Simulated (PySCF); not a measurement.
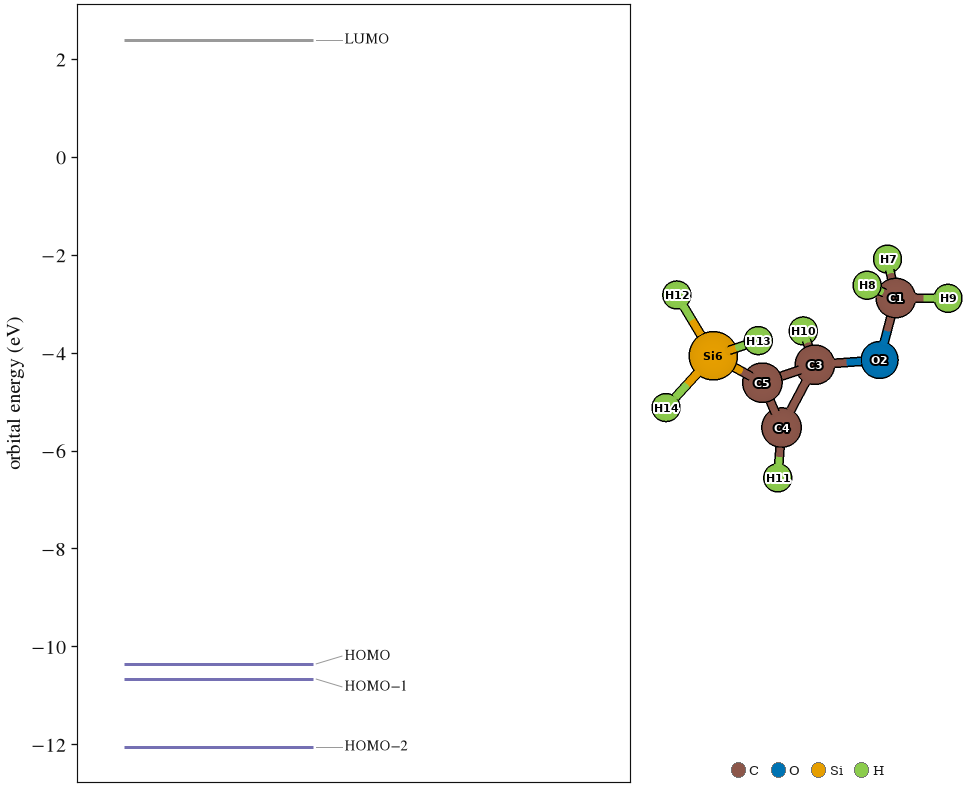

C₄H₈OSi, SMILES CO[C@H]1C=C1[SiH3]. Hartree-Fock orbital energies near the frontier, HF/def2-SVPD, PySCF 2.14.0, at a PBE0-D3(BJ)/def2-SVP geometry (no frequency check), isolated molecule; empty levels in grey, levels within 0.03 eV side by side.

Q: Where do the frontier orbitals lie?

A: HOMO at −10.36 eV, LUMO at 2.39 eV, 12.75 eV apart.

Q: How far below the HOMO does the next level lie?

A: 0.31 eV.

Q: List the levels with the atoms that carry most of them (a dash for levels above zero or within 0.03 eV of another, where shares mean little).

A:
```csv
orbital,energy (eV),Löwdin shares
LUMO,2.39,–
HOMO,−10.36,"C5 32 %, C4 31 %, C3 11 %"
HOMO−1,−10.67,"O2 24 %, C3 23 %, C5 21 %"
HOMO−2,−12.05,"O2 36 %, C3 14 %, C4 13 %"
```

Caveats: one conformer of a flexible molecule; empty levels above zero depend strongly on the basis.

Cost: the TDDFT HF/def2-SVPD run behind this (14 atoms in its input) took 30 s on one thread of Arm Neoverse V1, with a peak memory of 0.73 GiB. The host was shared with other jobs.
